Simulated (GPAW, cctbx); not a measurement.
# YPb₃: does the functional change the density? PBE, LDA and SCAN

YPb₃ in the cubic space group Pm3̄m, a = 4.899 Å. The same cell was run with PBE, LDA and SCAN in GPAW, and the bars show how far three structure factors of the conventional cell lie from those by PBE. The geometry is the one relaxed with PBE. Core electrons are frozen as in free atoms, for SCAN as in those by PBE.

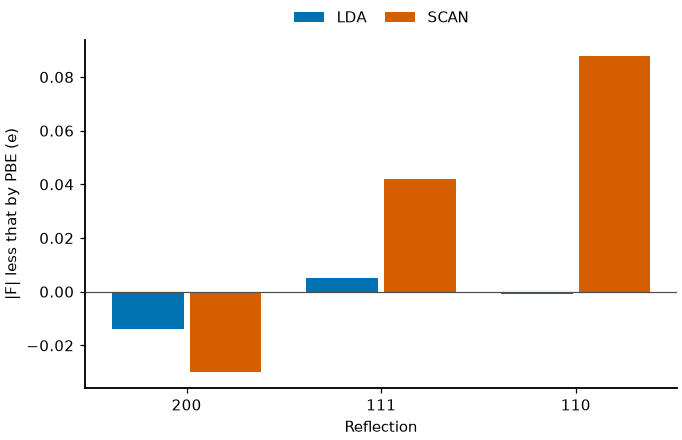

| functional | F(200) (e) | F(111) (e) | F(110) (e) |
| --- | --- | --- | --- |
| PBE | 237.676 | 245.705 | 40.982 |
| LDA | 237.662 | 245.710 | 40.981 |
| SCAN | 237.646 | 245.747 | 41.070 |

The largest difference is 0.088 e, by SCAN on 110. For comparison, bonding itself changes |F| of 110 by 0.114 e with PBE, so the functional matters on that scale. The structure is taken as given: this run doesn't tell whether it is the form that the compound takes at room conditions.

Values given without a source come from calculations.

Measured cost of the runs behind these results (YPb3), on shared hosts:

| program | run | level | atoms | k-mesh | cutoff | hardware | runs | wall time |
| --- | --- | --- | --- | --- | --- | --- | --- | --- |
| GPAW | SCF and density | PBE | 4 | 5×5×5 | 450 eV | 4 MPI ranks of Arm Neoverse N1 | 1 | 15 s |
| cctbx | structure factors | – | – | – | – | 1 thread of Arm Neoverse N1 | 3 | 0.41 to 0.49 s each |
| GPAW | SCF and density | LDA | 4 | 5×5×5 | 450 eV | 4 MPI ranks of Arm Neoverse N1 | 1 | 14 s |
| GPAW | SCF and density | SCAN | 4 | 5×5×5 | 450 eV | 4 MPI ranks of Arm Neoverse N1 | 1 | 2.1 min |

Each time is that of one step. Some steps read the files of earlier runs, which need not all be listed here.
